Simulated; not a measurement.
# Run report: MgS, Wannier-function calculation

The run: Wannier-function calculation of MgS (P6₃/mmc, 4 atoms in the cell). Method and program: DFT, PBE, plane waves, PAW, no spin polarisation.

The structure was built on a prototype by a generator. The geometry comes from this level: r2SCAN.

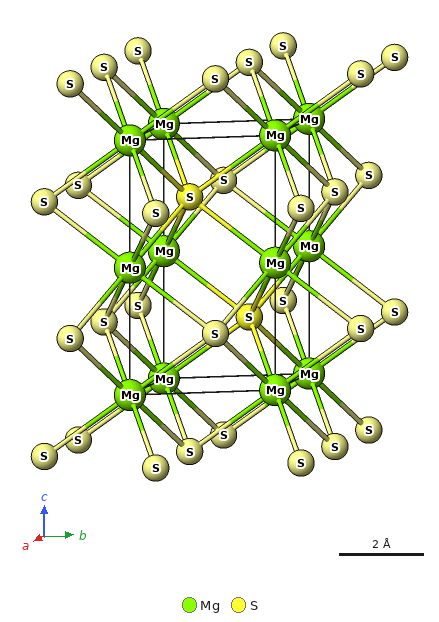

Fig. 1: The structure as given in the input (ball-and-stick view of the cell of the calculation, seen slightly off an axis; neighbours outside the cell are drawn fainter).

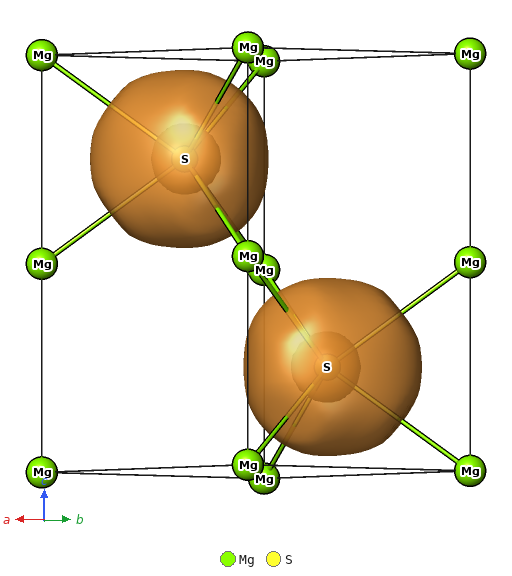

Fig. 2: Isosurface of the electron localisation function at 0.65 (orange), seen at an oblique angle. Only the valence region is drawn (cores and ρ < 0.01 e/Å³ removed). Sticks mark near contacts. The outline is the cell set on symmetry axes. Values along the shortest contacts: Mg–S (2.61 Å): the ELF is about 0.75 at the midpoint, which marks two separate closed shells. In a PAW calculation such maps are meaningful between the atoms, not at the nuclei.

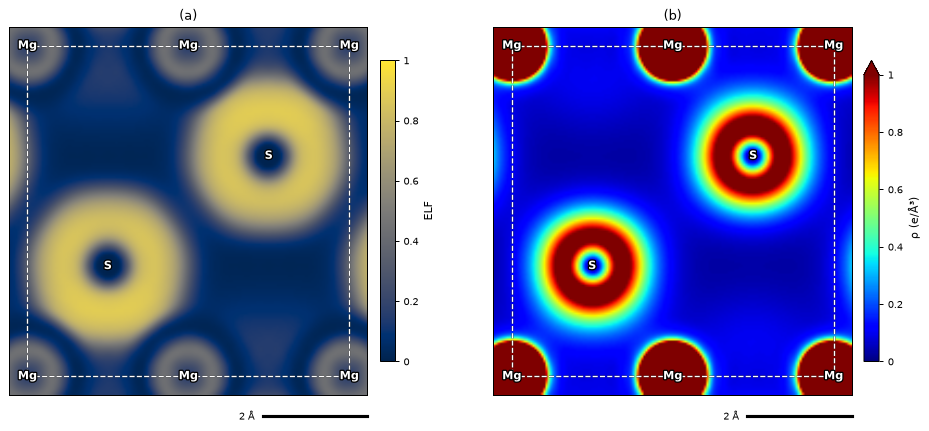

Fig. 3: (a) electron localisation function; (b) valence pseudo-density on the (110) plane of the conventional cell. The section cuts through Mg and S sites. Mg–S (2.61 Å): ρ at the midpoint is about 0.28 e/Å³; the ELF is about 0.75 at the midpoint (ionic bonding with no shared pair). Away from the nuclei the density in this plane falls to 0.03 e/Å³ at its lowest.

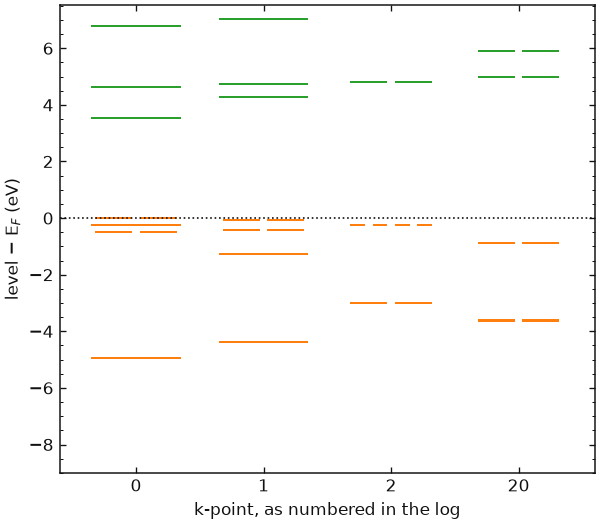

Fig. 4: Kohn–Sham levels near the Fermi level (dotted) at the few k-points that the log prints; levels within 0.02 eV of each other stand side by side. Among these points the highest filled and lowest empty levels are 3.54 eV apart; the gap on the full mesh, 3.41 eV, has an edge at a point that isn't printed.

The input that produced these results follows, with the program's output.

The input:
```yaml
crystal:
  lattice:
    - [3.6454348056, 0.0, 0.0]
    - [-1.8227174028, 3.1570391495, 0.0]
    - [0.0, 0.0, 6.1473560907]
  atoms:
    - { symbol: Mg, position: [0.0, 0.0, 0.0] }
    - { symbol: Mg, position: [0.0, 0.0, 0.5] }
    - { symbol: S, position: [0.3333333333, 0.6666666667, 0.25] }
    - { symbol: S, position: [0.6666666667, 0.3333333333, 0.75] }
kpoints:
  mp_grid: { grid: [6, 6, 4] }
  band_path:
    path:
      - [[0.0, 0.0, 0.0], [0.5, -3.218097936126e-17, 1.909059669507e-19], [0.3333333333333, 0.3333333333333, 3.81811933898e-19], [0.0, 0.0, 0.0], [-9.57607651863e-48, -6.197350292326e-37, 0.5], [0.5, -3.213061661598e-17, 0.5], [0.3333333333333, 0.3333333333333, 0.5], [-9.57607651863e-48, -6.197350292326e-37, 0.5]]
      - [[0.5, -3.213061661598e-17, 0.5], [0.5, -3.218097936126e-17, 1.909059669507e-19]]
      - [[0.3333333333333, 0.3333333333333, 0.5], [0.3333333333333, 0.3333333333333, 3.81811933898e-19]]
    npoints: 10
hamiltonian:
  xc: pbe
scf:
  occupations: { method: fixed }
  n_extra_bands: 16
output:
  forces: false
  stress: false
  eigenvalues: true
  wannier:
    kmesh: [6, 6, 4]
    projections:
      - { species: S, l: s, shell: 3 }
      - { species: S, l: p, shell: 3 }
      - { species: Mg, l: s, shell: 3 }
      - { species: Mg, l: p, shell: 3 }
    minimise: true
    write_hr: true
    conv_tol: 1.0e-08
    max_iter: 1000
    disentanglement: { window: [-15.89, 22.22], frozen_window: [-0.32, 10.72] }
  write_density: true
  write_potential: true
  elf: true
  volumetric_format: npy
```

File wannier.win:
```
! dft wannier90 interface
! projections by site (counted from 0) and shell: 2 3S, 3 3S, 2 3P, 3 3P, 0 3S, 1 3S, 0 3P, 1 3P
! states of the run's bands (counted from 1): 1-34
num_bands = 34
num_wann  = 16
num_iter  = 2000
conv_tol = 1e-8
conv_window = 5
dis_win_min = -15.89
dis_win_max = 22.22
dis_froz_min = -0.32
dis_froz_max = 10.72
dis_num_iter = 10000
guiding_centres = true
write_hr = true

begin unit_cell_cart
Ang
        3.645434805606012                      0.0                      0.0
       -1.822717402803006        3.157039149494793                      0.0
                      0.0                      0.0             6.1473560907
end unit_cell_cart

begin atoms_frac
Mg                       0.0                      0.0                      0.0
Mg                       0.0                      0.0                      0.5
S         0.3333333333333333       0.6666666666666667                     0.25
S         0.6666666666666667       0.3333333333333333                     0.75
end atoms_frac

mp_grid = 6 6 4
```

Launch command:
```bash
dft run input.yaml --threads 4 --pin off --max-ram 3686MiB --backend cpu --events-out ev --progress --plain --runs-dir out
```

The program's output:
```
Mg: the file doesn't list 3p, so it is added from the neutral free atom; the dataset's partial waves leave at most 1.8e-2 of an orbital's norm unspanned inside its sphere
scf.n_extra_bands = 16 over 16 filled bands (N_el = 32.0): the run solves 32 bands
Engine: dft, x86_64-unknown-linux-gnu
Pseudopotentials: kind: paw
Pseudopotential: Mg, paw, valence charge 10, recommended cutoff 420 eV (normal), Mg.paw
Pseudopotential: S, paw, valence charge 6, recommended cutoff 420 eV (normal), S.paw
Functional definition: PBE
  parameter kappa = 0.804
  parameter beta = 0.06672455060314922
  exchange = pbe_x(kappa = kappa, mu = beta*pi^2/3)
  correlation = pbe_c(beta = beta)
Crystal: 4 atoms, lattice volume = 70.749 Å³
Basis set: ecut = 420 eV, 1353 PW (Γ)
Bands: 32, of which v1, the nominal top of the filled ones, is band 16 counted from 1 (15 counted from 0)
Symmetry: 24 space group operations
Space group: P63/mmc (ITA 194), of the structure as read, at distance tolerance 4.1e-5 Å
k-points: 21 of 144
Non-local potential: Mg, projectors of the file, l = 0: 3, l = 1: 2, l = 2: 1
Non-local potential: S, projectors of the file, l = 0: 2, l = 1: 2, l = 2: 2
PAW form: soft (Blöchl's): semilocal exchange-correlation on the pseudo side does not see the compensation charge
PAW one-centre angular grid: Mg, 110 points (default); XC on 64 Gauss nodes
PAW one-centre angular grid: S, 110 points (default); XC on 64 Gauss nodes
Initial density: superposition of atomic densities (neutral atoms: chi_scale 0, normalization atom), corrected by the library's trained network
Initial wavefunctions: pseudopotential atomic-orbital guess
Functional: x = pbe(κ = 0.804, μ = 0.2195149727645171), c = pbe(β = 0.06672455060314922)
SCF iter   1: F=—  HF=-5657.384497 eV  |F-HF|=—  |Δ(HF+E_count)|=         —  Δρ=7.72e-4  dr2=3.15e-4  ethr=1.77e-3  ⟨swp⟩=5.5  Hψ=2553  notcnv=0  defer=284
preconditioner: auto → Resta (q_TF=auto, 2.390 Å⁻¹)  ε∞=2.4  [insulator: Δε(μ)=3.407 eV  Ē_g=15.067 eV  n_scr=22 (ndim 8)  ℏωp=17.7 eV  f_vac=0.000  ε∞_Penn≈2.4]
SCF iter   2: F=—  HF=-5657.384085 eV  |F-HF|=—  |Δ(HF+E_count)|=   4.13e-4  Δρ=4.68e-4  dr2=1.35e-4  ethr=9.85e-7  ⟨swp⟩=3.1  Hψ=1192  notcnv=0  defer=291
SCF iter   3: F=—  HF=-5657.384157 eV  |F-HF|=—  |Δ(HF+E_count)|=   7.26e-5  Δρ=2.15e-4  dr2=4.50e-5  ethr=4.22e-7  ⟨swp⟩=2.0  Hψ=683  notcnv=0  defer=292
SCF iter   4: F=—  HF=-5657.384145 eV  |F-HF|=—  |Δ(HF+E_count)|=   1.26e-5  Δρ=8.22e-5  dr2=6.10e-6  ethr=1.41e-7  ⟨swp⟩=2.0  Hψ=581  notcnv=0  defer=208
iter 5 did not close the SCF: its close was put off for the readings that it lacked (scf_convergence_deferred on its scf_iter line)
SCF iter   5: F=-5657.384143 eV  HF=-5657.384143 eV  |F-HF|=9.35e-9  |Δ(HF+E_count)|=   1.96e-6  Δρ=5.62e-6  dr2=1.74e-8  ethr=1.91e-8  ⟨swp⟩=2.0  Hψ=627  notcnv=0  defer=209
SCF iter   6: F=-5657.384143 eV  HF=-5657.384143 eV  |F-HF|=1.86e-9  |Δ(HF+E_count)|=   1.52e-8  Δρ=1.97e-6  dr2=3.53e-9  ethr=5.44e-11  ⟨swp⟩=7.6  Hψ=3651  notcnv=0
SCF 1 converged in 6 iterations: F = -5657.384143 eV  dr2 = 3.53e-9
  greatest PAW one-centre occupation: 1.000 electrons in one spin orbital (limit 2), on the Mg atom at site 1 (counted from 0), in its partial waves of l = 0
NSCF: frozen V_eff on 93 k-points
NSCF: frozen V_eff on 25 k-points
the Wannier pass solved 25 of the 144 points of its mesh, and has the states at the others by symmetry: states obtained by the crystal's operations at points that were solved too leave a residual of 3.55e-13 eV (read by the count's bands and the next), within 5.56e-6 eV
NSCF: frozen V_eff on 25 k-points
the Wannier pass solved 25 of the 144 points of its mesh, and has the states at the others by symmetry: states obtained by the crystal's operations at points that were solved too leave a residual of 3.46e-13 eV (read by the count's bands and the next), within 5.56e-6 eV
SCF converged after 6 iterations
Free energy (F): -5657.384143 eV
Harris-Foulkes:  -5657.384143 eV  (|F-HF|=1.86e-9)
Internal energy: -5657.384143 eV  (E = F + TS)
E sigma→0 (E₀):  -5657.384143 eV
Fermi energy:    6.362121 eV
--- Per-component energies (eV) ---
  E_band       = -665.563273
  E_kinetic    = 370.418062
  E_local      = -3365.144624  (includes V_loc(G=0)·N_el)
  E_nonlocal   = 246.809246
  E_hartree    = 1201.622049
  E_xc         = -255.446160
  E_vxc        = -254.015473  (∫ρ·V_xc dr)
  E_paw        = -1785.957536  (= ΣΔE_a)
  E_vpaw       = -66.874785  (= ΣTr[D̂ρ^β])
  E_aug_tail   = -0.000003  (compensation charges beyond the density's cutoff)
  E_ewald      = -2069.685176
  E_smearing   = -0.000000  (= −TS)
  E_closure    = -0.000000  (closes the sum)
  Σ components = -5657.384143   (vs F -5657.384143, Δ=0.00e0)
--- Band table (eV; the first three rows and the last of 21) ---
  k-point 0: bands = ["-68.3753", "-68.3736", "-35.1432", "-35.1276", "-35.1276", "-35.1251", "-35.1251", "-35.1168", "-6.3313", "-5.1209", "1.4231", "5.8792", "5.8792", "6.1220", "6.3621", "6.3621", "9.9046", "11.0100", "13.1514", "14.1644", "14.1644", "14.8853", "14.8853", "15.6345", "15.6345", "16.7527", "16.8861", "16.8861", "18.6680", "18.9839", "20.1052", "24.3883"]
  k-point 1: bands = ["-68.3750", "-68.3738", "-35.1393", "-35.1273", "-35.1273", "-35.1255", "-35.1255", "-35.1206", "-6.1896", "-5.3472", "1.9737", "5.0877", "5.9477", "5.9477", "6.2895", "6.2895", "10.6497", "11.0960", "13.3811", "13.9079", "13.9079", "14.3951", "14.3951", "15.8550", "16.5178", "16.5178", "17.7525", "17.7525", "18.4582", "19.0389", "21.4728", "21.5995"]
  k-point 2: bands = ["-68.3744", "-68.3744", "-35.1300", "-35.1300", "-35.1264", "-35.1264", "-35.1264", "-35.1264", "-5.8081", "-5.8081", "3.3652", "3.3652", "6.1166", "6.1166", "6.1166", "6.1166", "11.1802", "11.1802", "13.9065", "13.9065", "13.9065", "13.9065", "14.4054", "14.4054", "18.0957", "18.0957", "18.0957", "18.0957", "18.6560", "18.6560", "20.7656", "20.7656"]
  k-point 20: bands = ["-68.3741", "-68.3741", "-35.1302", "-35.1302", "-35.1301", "-35.1301", "-35.1291", "-35.1291", "-4.7062", "-4.7062", "2.7344", "2.7344", "2.7671", "2.7671", "5.4721", "5.4721", "11.3623", "11.3623", "12.2758", "12.2758", "14.8854", "14.8854", "15.7771", "15.7771", "18.2819", "18.2819", "20.3037", "20.3037", "21.7115", "21.7115", "24.8800", "24.8800"]
Wannier search: line search 1 of at most 1000: gauge-dependent spread (as the search counts it) 38.6255778 Å², largest recent change 1.1e1 Å² and fall left 3.4e-1 Å² against conv_tol 1.0e-8 Å², 0 stops escaped
```

File rho_z.tsv:
```
# z_ang	rho[e/angstrom^3]
# format = dft-planar-average/11
# lattice	3.645434806	0.000000000	0.000000000
# lattice	-1.822717403	3.157039149	0.000000000
# lattice	0.000000000	0.000000000	6.147356091
# sites	4
# site	12	0.000000000	0.000000000	0.000000000
# site	12	0.000000000	0.000000000	3.073678045
# site	16	-0.000000000	2.104692766	1.536839023
# site	16	1.822717403	1.052346383	4.610517068
0.000000	1.184545e0
0.136608	1.039109e0
0.273216	7.082490e-1
0.409824	4.022789e-1
0.546432	2.465655e-1
0.683040	2.219591e-1
0.819647	2.549367e-1
0.956255	2.993427e-1
1.092863	3.360723e-1
1.229471	3.561396e-1
1.366079	3.611744e-1
1.502687	3.603983e-1
1.639295	3.608953e-1
1.775903	3.600361e-1
1.912511	3.483535e-1
2.049119	3.194372e-1
2.185727	2.772279e-1
2.322335	2.350743e-1
2.458942	2.225902e-1
2.595550	3.041069e-1
2.732158	5.406396e-1
2.868766	8.837445e-1
3.005374	1.146280e0
3.141982	1.146280e0
3.278590	8.837445e-1
3.415198	5.406396e-1
3.551806	3.041069e-1
3.688414	2.225902e-1
3.825022	2.350743e-1
3.961629	2.772279e-1
4.098237	3.194372e-1
4.234845	3.483535e-1
4.371453	3.600361e-1
4.508061	3.608953e-1
4.644669	3.603983e-1
4.781277	3.611744e-1
4.917885	3.561396e-1
5.054493	3.360723e-1
5.191101	2.993427e-1
5.327709	2.549367e-1
5.464317	2.219591e-1
5.600924	2.465655e-1
5.737532	4.022789e-1
5.874140	7.082490e-1
6.010748	1.039109e0
```

File v_z.tsv:
```
# z_ang	v_es[eV]	v_tot[eV]
# format = dft-planar-average/11
# xc	pbe
# density_cutoff_ev	1680
# datasets	Mg=:simpson_from_first_knot:soft	S=:simpson_from_first_knot:soft
# lattice	3.645434806	0.000000000	0.000000000
# lattice	-1.822717403	3.157039149	0.000000000
# lattice	0.000000000	0.000000000	6.147356091
# sites	4
# site	12	0.000000000	0.000000000	0.000000000
# site	12	0.000000000	0.000000000	3.073678045
# site	16	-0.000000000	2.104692766	1.536839023
# site	16	1.822717403	1.052346383	4.610517068
0.000000	-7.398307e-1	-9.289833e0
0.136608	-2.407245e-1	-8.811363e0
0.273216	1.100558e0	-7.531980e0
0.409824	2.843703e0	-5.876936e0
0.546432	4.403570e0	-4.429707e0
0.683040	5.231578e0	-3.809496e0
0.819647	5.048388e0	-4.325734e0
0.956255	4.153637e0	-5.653048e0
1.092863	3.176505e0	-7.091909e0
1.229471	2.524672e0	-8.176207e0
1.366079	2.219824e0	-8.840860e0
1.502687	2.122843e0	-9.108674e0
1.639295	2.152860e0	-9.021788e0
1.775903	2.337410e0	-8.559664e0
1.912511	2.801045e0	-7.687917e0
2.049119	3.640240e0	-6.399373e0
2.185727	4.650939e0	-4.929960e0
2.322335	5.262134e0	-3.930941e0
2.458942	4.937453e0	-3.983664e0
2.595550	3.683286e0	-5.087150e0
2.732158	1.957583e0	-6.717468e0
2.868766	3.463953e-1	-8.250314e0
3.005374	-6.125946e-1	-9.167727e0
3.141982	-6.125946e-1	-9.167727e0
3.278590	3.463953e-1	-8.250314e0
3.415198	1.957583e0	-6.717468e0
3.551806	3.683286e0	-5.087150e0
3.688414	4.937453e0	-3.983664e0
3.825022	5.262134e0	-3.930941e0
3.961629	4.650939e0	-4.929960e0
4.098237	3.640240e0	-6.399373e0
4.234845	2.801045e0	-7.687917e0
4.371453	2.337410e0	-8.559664e0
4.508061	2.152860e0	-9.021788e0
4.644669	2.122843e0	-9.108674e0
4.781277	2.219824e0	-8.840860e0
4.917885	2.524672e0	-8.176207e0
5.054493	3.176505e0	-7.091909e0
5.191101	4.153637e0	-5.653048e0
5.327709	5.048388e0	-4.325734e0
5.464317	5.231578e0	-3.809496e0
5.600924	4.403570e0	-4.429707e0
5.737532	2.843703e0	-5.876936e0
5.874140	1.100558e0	-7.531980e0
6.010748	-2.407245e-1	-8.811363e0
```

File wannier.spreads.toml:
```
omega_i_ang2 = 24.631705995367497
omega_d_ang2 = 0.10870047014460313
omega_od_ang2 = 5.099423848039263
omega_total_ang2 = 29.839830313551364
least_projectability = 0.017740966607436546
b_vectors_match_mmn = true
n_iter = 74
converged = true
rejected_fitted_steps = 3
dis_converged = true
dis_n_iter = 986
dis_n_moved = 0
dis_level_miss = 0.0058014214242030305

[[wannier]]
r = [0.49836530025923437, 1.8169630118991738, 1.0765438778013643]
spread = 1.6434185083405648

[[wannier]]
r = [-0.4983654880504416, -1.8169633087693544, 4.150221835404756]
spread = 1.6434185543148523

[[wannier]]
r = [-0.49836607353905904, 1.8169632442208086, 1.0765443919593698]
spread = 1.6434190533251485

[[wannier]]
r = [2.321083365660571, 1.340076096370753, 4.150222419054849]
spread = 1.6434190731596345

[[wannier]]
r = [1.8227178745088695, 0.4768811667778778, 4.150225315936778]
spread = 1.6434216947126288

[[wannier]]
r = [-0.00000013409675349151198, 2.680158003655809, 1.076547188688673]
spread = 1.6434217352660063

[[wannier]]
r = [0.00000010476691083039094, 1.4982243517974663, 1.978916671469289]
spread = 1.6646237764612168

[[wannier]]
r = [-0.00000016758393648243215, -1.4982243464434355, -1.094761448265388]
spread = 1.6646237819848455

[[wannier]]
r = [1.2974999235088531, 0.7491128795850723, 5.052597169430753]
spread = 1.664624994478693

[[wannier]]
r = [0.525217509412769, 2.407926229316148, 1.9789191205564018]
spread = 1.6646250091613837

[[wannier]]
r = [2.3479348458858578, 0.7491128108322739, 5.0525976938066695]
spread = 1.6646252420011223

[[wannier]]
r = [-0.5252174171953176, 2.4079264012000787, 1.9789195811729585]
spread = 1.6646252532580021

[[wannier]]
r = [-0.00000019156109606502408, 0.0000016254503383130193, 4.343281679793922]
spread = 2.1951440228369243

[[wannier]]
r = [0.0000004220600958274381, -0.0000021153261791030632, 1.2696036204408985]
spread = 2.1951440392368715

[[wannier]]
r = [0.0000010639447453751097, -2.1046992723305076, 2.6146691161108873]
spread = 2.800637783794757

[[wannier]]
r = [-0.0000009117019008723873, 2.104698952289071, -0.4590089353171543]
spread = 2.8006377912182945

[[curvature_check]]
after_line_search = 74
omega_tilde_before_ang2 = 5.208124318183866
krylov_steps = 60
lowest_ritz_value_ang2 = 3.008344212218795
residual_ang2 = 2.1038804707233727e-8
settled = true
outcome = "no-negative-curvature"
```

Results in brief:

| quantity | value |
| --- | --- |
| outcome | converged |
| space group (tolerance 0.01 Å) | P6₃/mmc (194) |
| electrons treated | 32 |
| free energy | −5657.3841 eV |
| total spread of the Wannier functions | 29.840 Å² |
| Fermi energy | 6.362 eV |
| gap on the k-point mesh | 3.41 eV |
| hardware | 4 threads of AMD EPYC (Zen 5), 32 GiB of memory available, shared host |
| wall time | 3.8 s (CPU time 12 s) |
| peak memory | 0.5 GiB |

Notes:

Settings chosen away from the usual ones: windows.
